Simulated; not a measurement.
**Geometry relaxation of CH5AlO2 (charge +1) (part 1 of 2)**

- system: CH5AlO2, charge +1, multiplicity 2
- method: r2SCAN/def2-SVP, UKS

The geometry comes from this level: PBE0-D4/def2-TZVP. Figures and captions count atoms from 1; the log counts them from 0 in places.

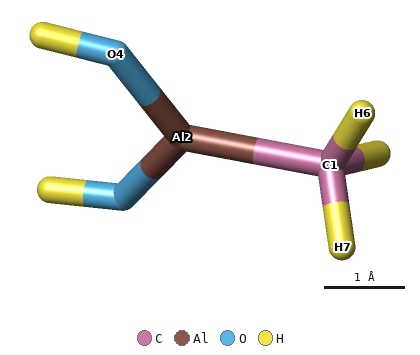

Fig. 1: The structure as given in the input (stick view, seen at a tilt; atoms are numbered from 1 in the order of the input). Sticks mark near contacts. Bond lengths as drawn: Al–C 1.93 Å, Al–O 1.70 Å, C–H 1.09 Å and H–O 0.95 Å.

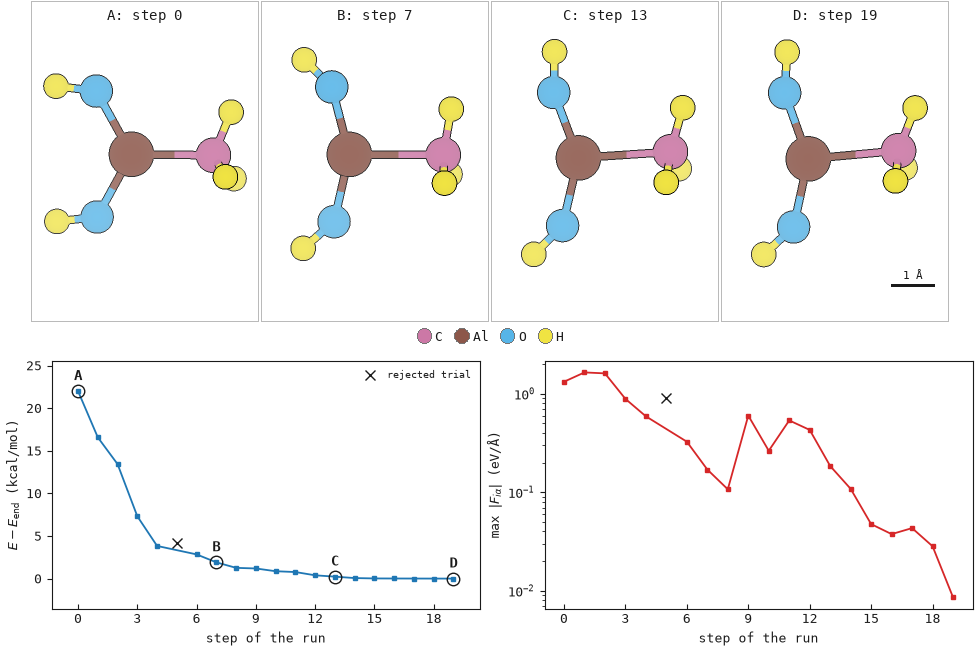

Fig. 2: Frames of the relaxation (ball-and-stick view, seen on its broad side) above the curves, on which the letters mark them (the first geometry is step 0 here and step 1 in the log).

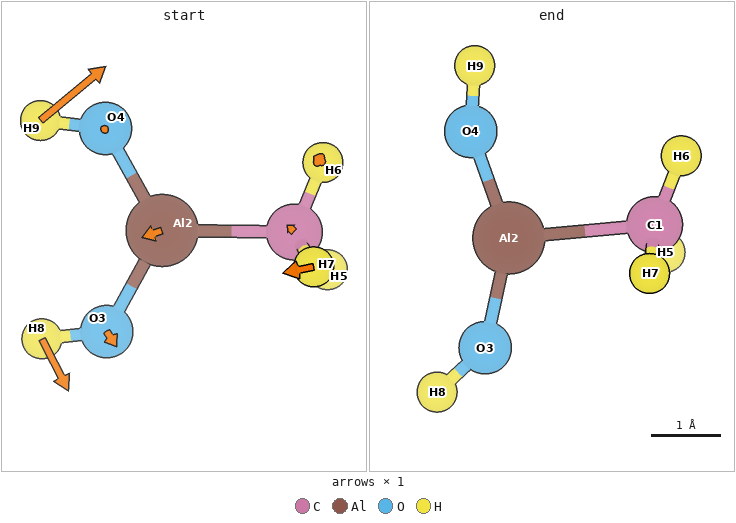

Fig. 3: Before (left) and after (right) the relaxation, at one scale (ball-and-stick view, seen on its broad side). The orange arrows give the displacements, at true length. Over 19 geometry steps the energy falls by 22.0 kcal/mol. The largest force component goes from 1.3 to 0.0086 eV/Å. The line search rejected the trial step at point 5 (counted from 0) and went back. H9 moves most after the best rigid fit: 1.25 Å. By element the largest moves are H 1.25 Å, Al 0.33 Å, O 0.29 Å, C 0.16 Å. Distances before and after: C1–Al2 1.933 → 2.140 Å, Al2–O3 1.698 → 1.638 Å, Al2–O4 1.698 → 1.645 Å, C1–H5 1.093 → 1.103 Å. Among the angles that change: Al2–O4–H9 125.4° → 156.8°, O3–Al2–O4 122.3° → 148.0°, Al2–C1–H7 110.8° → 88.2°. (Atoms are counted from 1 in the order of the input.)

These pictures come from the run below.

## Input
```yaml
crystal:
  periodic: [false, false, false]
  atoms:
    - {symbol: C, position_ang: [-0.025110, 1.109820, -1.034090]}
    - {symbol: Al, position_ang: [-0.001290, -0.302910, 0.285630]}
    - {symbol: O, position_ang: [0.957740, -1.672870, -0.006720]}
    - {symbol: O, position_ang: [-0.933740, -0.131550, 1.694140]}
    - {symbol: H, position_ang: [-0.226970, 0.712350, -2.032300]}
    - {symbol: H, position_ang: [-0.780650, 1.863510, -0.803740]}
    - {symbol: H, position_ang: [0.945840, 1.611200, -1.084700]}
    - {symbol: H, position_ang: [1.048330, -2.422320, 0.577320]}
    - {symbol: H, position_ang: [-0.984140, -0.767250, 2.404460]}
basis:
  gaussian:
    orbitals: def2-SVP
total_charge: 1
magnetization:
  spin_polarized: true
  initial_magnetization: 1
hamiltonian:
  xc: {name: r2SCAN}
relax: {}
```

Run as:
```bash
dft run job.yaml --threads 1 --pin off --max-ram 3480MiB --events-out events.jsonl --progress --plain --runs-dir runs
```

## What the program printed
```
The last accepted step is kept in runs//last_step.txt (removed where the run ends without a failure and the disk answers)
Functional definition: r2SCAN
  name "r2SCAN"
  parameter k0 = 0.174
  parameter k1 = 0.065
  parameter a1 = 4.9479
  exchange = r2scan_x(k0 = k0, k1 = k1, a1 = a1)
  correlation = r2scan_c
927 factors; their error is unknown
mean field evaluation 1: about -11769.2363 eV, gradient 7.9e1 eV
mean field evaluation 2: about -11665.3506 eV, gradient 1.5e2 eV
mean field evaluation 4: about -11788.2458 eV, gradient 2.8e1 eV
mean field evaluation 8: about -11791.4354 eV, gradient 1.3e1 eV
mean field evaluation 16: about -11792.7412 eV, gradient 1.9e0 eV
mean field evaluation 32: about -11792.7560 eV, gradient 1.9e-4 eV
mean field evaluation 64: about -11792.7550 eV, gradient 2.5e-1 eV
mean field evaluation 96: about -11792.7325 eV, gradient 5.1e-1 eV
mean field -11792.75662153 eV, -433.3758124239 hartree, gradient 4.6e-6 eV, S^2 0.756812; 12 other end points of the search recorded, 0 dependent functions left out
the calculation of the forces begins
reference -11792.75663459 eV, -433.3758129038 hartree; 20, 19 occupied and 65, 66 virtual orbitals, 927 factors
relax step   1: F+E_penalty+E_count = -11792.75662153 eV  Δ(F+E_penalty+E_count) = +0.000e0 eV  max|allowed force component| = 1.324e0 eV/Å  Δτ_max = 0.0000 Å  (485 SCF iters, accepted)
these checks for a lower state are left out or cut short: starts, cluster_reference, orbital_swaps, neighbouring_geometries, increment
927 factors; their error is unknown
mean field evaluation 128: about -11792.9917 eV, gradient 7.8e-4 eV
mean field -11792.99172051 eV, -433.3844521519 hartree, gradient 8.4e-6 eV, S^2 0.758471; 1 other end points of the search recorded, 0 dependent functions left out
[... from here on the field's lines of each further geometry are left out, up to the last ...]
relax step   2: F+E_penalty+E_count = -11792.99172051 eV  Δ(F+E_penalty+E_count) = -2.351e-1 eV  max|allowed force component| = 1.648e0 eV/Å  Δτ_max = 0.1935 Å  (106 SCF iters, accepted)
relax step   3: F+E_penalty+E_count = -11793.12790522 eV  Δ(F+E_penalty+E_count) = -1.362e-1 eV  max|allowed force component| = 1.611e0 eV/Å  Δτ_max = 0.1940 Å  (46 SCF iters, accepted)
relax step   4: F+E_penalty+E_count = -11793.39345882 eV  Δ(F+E_penalty+E_count) = -2.656e-1 eV  max|allowed force component| = 8.878e-1 eV/Å  Δτ_max = 0.2000 Å  (42 SCF iters, accepted)
relax step   5: F+E_penalty+E_count = -11793.54418154 eV  Δ(F+E_penalty+E_count) = -1.507e-1 eV  max|allowed force component| = 5.903e-1 eV/Å  Δτ_max = 0.2000 Å  (40 SCF iters, accepted)
relax step   6: F+E_penalty+E_count = -11793.52872599 eV  Δ(F+E_penalty+E_count) = +1.546e-2 eV  max|allowed force component| = 8.998e-1 eV/Å  Δτ_max = 0.0945 Å  (35 SCF iters, rejected (line search))
relax step   7: F+E_penalty+E_count = -11793.58724802 eV  Δ(F+E_penalty+E_count) = -4.307e-2 eV  max|allowed force component| = 3.263e-1 eV/Å  Δτ_max = 0.0473 Å  (36 SCF iters, accepted)
relax step   8: F+E_penalty+E_count = -11793.62772194 eV  Δ(F+E_penalty+E_count) = -4.047e-2 eV  max|allowed force component| = 1.702e-1 eV/Å  Δτ_max = 0.1000 Å  (34 SCF iters, accepted)
relax step   9: F+E_penalty+E_count = -11793.65571445 eV  Δ(F+E_penalty+E_count) = -2.799e-2 eV  max|allowed force component| = 1.072e-1 eV/Å  Δτ_max = 0.1500 Å  (41 SCF iters, accepted)
relax step  10: F+E_penalty+E_count = -11793.65881757 eV  Δ(F+E_penalty+E_count) = -3.103e-3 eV  max|allowed force component| = 6.005e-1 eV/Å  Δτ_max = 0.0900 Å  (36 SCF iters, accepted)
relax step  11: F+E_penalty+E_count = -11793.67281406 eV  Δ(F+E_penalty+E_count) = -1.400e-2 eV  max|allowed force component| = 2.640e-1 eV/Å  Δτ_max = 0.0804 Å  (36 SCF iters, accepted)
relax step  12: F+E_penalty+E_count = -11793.67698790 eV  Δ(F+E_penalty+E_count) = -4.174e-3 eV  max|allowed force component| = 5.364e-1 eV/Å  Δτ_max = 0.0769 Å  (37 SCF iters, accepted)
relax step  13: F+E_penalty+E_count = -11793.69361523 eV  Δ(F+E_penalty+E_count) = -1.663e-2 eV  max|allowed force component| = 4.298e-1 eV/Å  Δτ_max = 0.1998 Å  (40 SCF iters, accepted)
relax step  14: F+E_penalty+E_count = -11793.70046360 eV  Δ(F+E_penalty+E_count) = -6.848e-3 eV  max|allowed force component| = 1.848e-1 eV/Å  Δτ_max = 0.1559 Å  (35 SCF iters, accepted)
relax step  15: F+E_penalty+E_count = -11793.70764340 eV  Δ(F+E_penalty+E_count) = -7.180e-3 eV  max|allowed force component| = 1.084e-1 eV/Å  Δτ_max = 0.1150 Å  (36 SCF iters, accepted)
relax step  16: F+E_penalty+E_count = -11793.70954348 eV  Δ(F+E_penalty+E_count) = -1.900e-3 eV  max|allowed force component| = 4.753e-2 eV/Å  Δτ_max = 0.0416 Å  (36 SCF iters, accepted)
relax step  17: F+E_penalty+E_count = -11793.70983581 eV  Δ(F+E_penalty+E_count) = -2.923e-4 eV  max|allowed force component| = 3.762e-2 eV/Å  Δτ_max = 0.0175 Å  (37 SCF iters, accepted)
relax step  18: F+E_penalty+E_count = -11793.71005679 eV  Δ(F+E_penalty+E_count) = -2.210e-4 eV  max|allowed force component| = 4.329e-2 eV/Å  Δτ_max = 0.0193 Å  (36 SCF iters, accepted)
relax step  19: F+E_penalty+E_count = -11793.71025242 eV  Δ(F+E_penalty+E_count) = -1.956e-4 eV  max|allowed force component| = 2.831e-2 eV/Å  Δτ_max = 0.0161 Å  (36 SCF iters, accepted)
the calculation of the forces begins
reference -11793.71034029 eV, -433.4108609416 hartree; 20, 19 occupied and 65, 66 virtual orbitals, 927 factors
relax step  20: F+E_penalty+E_count = -11793.71032689 eV  Δ(F+E_penalty+E_count) = -7.447e-5 eV  max|allowed force component| = 8.582e-3 eV/Å  Δτ_max = 0.0127 Å  (36 SCF iters, accepted)
927 factors; their error is unknown
mean field evaluation 288: about -11793.7102 eV, gradient 1.2e-1 eV
mean field -11793.71032689 eV, -433.4108604494 hartree, gradient 1.8e-5 eV, S^2 0.756360; 1 other end points of the search recorded, 0 dependent functions left out
the calculation of the forces begins
reference -11793.71034029 eV, -433.4108609416 hartree; 20, 19 occupied and 65, 66 virtual orbitals, 927 factors
Total energy: -11793.71034029 eV, -433.4108609416 hartree
Atom 0 at    -0.109943     1.087339    -0.887001 Å, force     0.004478     0.003716    -0.004099 eV/Å
Atom 1 at     0.091421    -0.585006     0.433241 Å, force     0.007484    -0.008582    -0.001832 eV/Å
Atom 2 at     1.208898    -1.598251    -0.205558 Å, force    -0.004391     0.004015     0.001219 eV/Å
Atom 3 at    -0.964272    -0.262379     1.652855 Å, force    -0.003371     0.000344     0.005663 eV/Å
Atom 4 at    -0.496672     0.414551    -1.670736 Å, force    -0.002566     0.000098    -0.001002 eV/Å
Atom 5 at    -0.756789     1.905527    -0.559635 Å, force    -0.003492     0.002302    -0.001870 eV/Å
Atom 6 at     0.981145     1.234465    -0.809500 Å, force     0.000007     0.001522     0.001927 eV/Å
Atom 7 at     1.672703    -2.432351    -0.092245 Å, force     0.001315    -0.003326     0.000532 eV/Å
Atom 8 at    -1.626481     0.236086     2.138580 Å, force     0.000536    -0.000089    -0.000538 eV/Å
Dipole moment:    -0.161611     0.343410    -0.105762 e Å
```

## Trajectory as extended XYZ (Å, eV, eV/Å), 20 frames, from step=1 to step=20
```
9
Properties=species:S:1:pos:R:3:forces:R:3 step=1 energy=-11792.75662
C    -0.0251    1.1098   -1.0341    0.0124   1.3243  -1.2341
Al   -0.0013   -0.3029    0.2856    0.0010   0.1063  -0.0991
O     0.9577   -1.6729   -0.0067   -0.1826   0.0432  -0.6678
O    -0.9337   -0.1316    1.6941    0.1155   0.6753  -0.0106
H    -0.2270    0.7124   -2.0323   -0.1309  -0.7366  -0.1863
H    -0.7806    1.8635   -0.8037   -0.4652   0.0164   0.5910
H     0.9458    1.6112   -1.0847    0.5839  -0.1405   0.4097
H     1.0483   -2.4223    0.5773    0.5561  -0.6660   0.5616
H    -0.9841   -0.7672    2.4045   -0.4902  -0.6225   0.6354
9
Properties=species:S:1:pos:R:3:forces:R:3 step=2 energy=-11792.99172
C    -0.0236    1.1396   -1.0606   -0.0074   1.0995  -1.0420
Al   -0.0019   -0.2909    0.2758   -0.0019  -0.6102   0.5822
O     0.8570   -1.7284   -0.0955    0.5947  -1.2947   1.5287
O    -0.8399   -0.0460    1.7517   -0.4583  -1.5479   1.1310
H    -0.2911    0.6572   -2.0226    0.0159  -0.1916   0.2592
H    -0.7714    1.8834   -0.7262    0.0399  -0.2324   0.1749
H     1.0029    1.5562   -1.0877   -0.0506  -0.2162   0.1930
H     1.2243   -2.3562    0.6235   -0.5361   1.3456  -1.6308
H    -1.1563   -0.8149    2.3417    0.4039   1.6477  -1.1962
9
Properties=species:S:1:pos:R:3:forces:R:3 step=3 energy=-11793.12790
C    -0.0220    1.1471   -1.0663   -0.0282   0.6476  -0.6378
Al   -0.0013   -0.3105    0.2965    0.0043  -0.9144   0.8593
O     0.7862   -1.7779   -0.1312    1.1299  -0.6521   1.4988
O    -0.7749   -0.0104    1.8010   -0.9343  -1.4897   0.5272
H    -0.3081    0.5986   -1.9885    0.0618   0.0273   0.2544
H    -0.7729    1.8596   -0.6731    0.1383  -0.1853  -0.0074
H     1.0258    1.5104   -1.0558   -0.1793  -0.1323   0.0649
H     1.3804   -2.2873    0.5310   -1.2080   1.0874  -1.5902
H    -1.3131   -0.7296    2.2864    1.0156   1.6114  -0.9693
9
Properties=species:S:1:pos:R:3:forces:R:3 step=4 energy=-11793.39346
C    -0.0274    1.1413   -1.0578    0.0233   0.3042  -0.2636
Al    0.0020   -0.3812    0.3605    0.0337  -0.8878   0.7589
O     0.8514   -1.7585   -0.1922    0.2930   0.2287   0.8449
O    -0.8336    0.0477    1.7877   -0.2347  -0.8004  -0.2445
H    -0.3341    0.5343   -1.9287    0.0244   0.0065   0.1111
H    -0.7619    1.8349   -0.6180    0.0536  -0.0828  -0.0097
H     1.0390    1.4263   -1.0050   -0.1078  -0.0561   0.0195
H     1.4903   -2.2751    0.3644   -0.6314   0.5323  -0.7194
H    -1.4258   -0.5697    2.2892    0.5459   0.7554  -0.4972
```

Time and hardware: a run of the calculation behind this (9 atoms in its input) needed 3.7 min (wall time) on one thread of Arm Neoverse V1. The host was shared, and the program was a development build.
